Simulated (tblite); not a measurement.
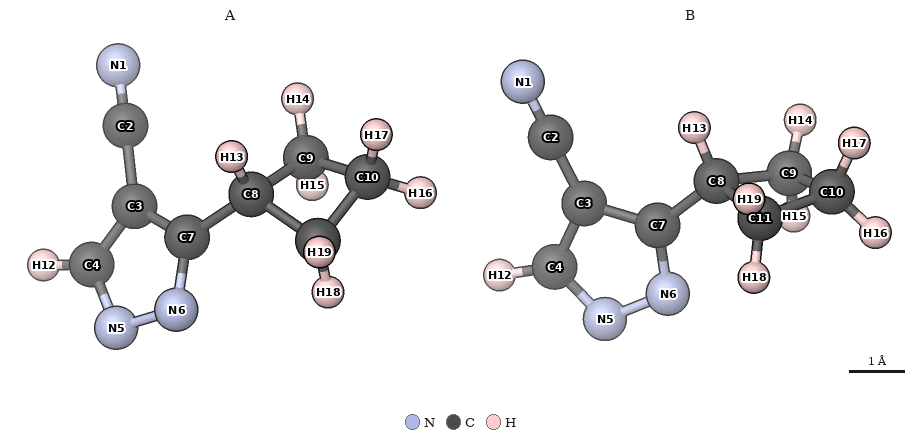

Two geometries of C$_{8}$H$_{8}$N$_{3}$ (charge −1), drawn at one scale. One is the start of a relaxation, the other its converged end. The picture is a ball-and-stick view, seen at a tilt.

All numbers below come from GFN2-xTB geometry optimisation, gas phase (tblite 0.8.0). 

### Which geometry has the lower energy?

Structure B is the relaxed one. The energy falls by 0.821 eV in 156 geometry steps. The atom that moves furthest after the best rigid fit is N1 (1.79 Å). By element the largest moves are N 1.79 Å, H 1.13 Å, C 1.10 Å. Among the contacts that change: C2–C3 1.537 → 1.378 Å, C7–C8 1.553 → 1.485 Å, C3–C4 1.351 → 1.411 Å, C3–C7 1.370 → 1.419 Å. Bond angles that change, for instance: C8–C9–H15 115.8° → 110.7°, C8–C11–H18 115.4° → 110.4°, C3–C7–C8 124.5° → 127.4°. Groups turn about C7–C8 by about 65°.
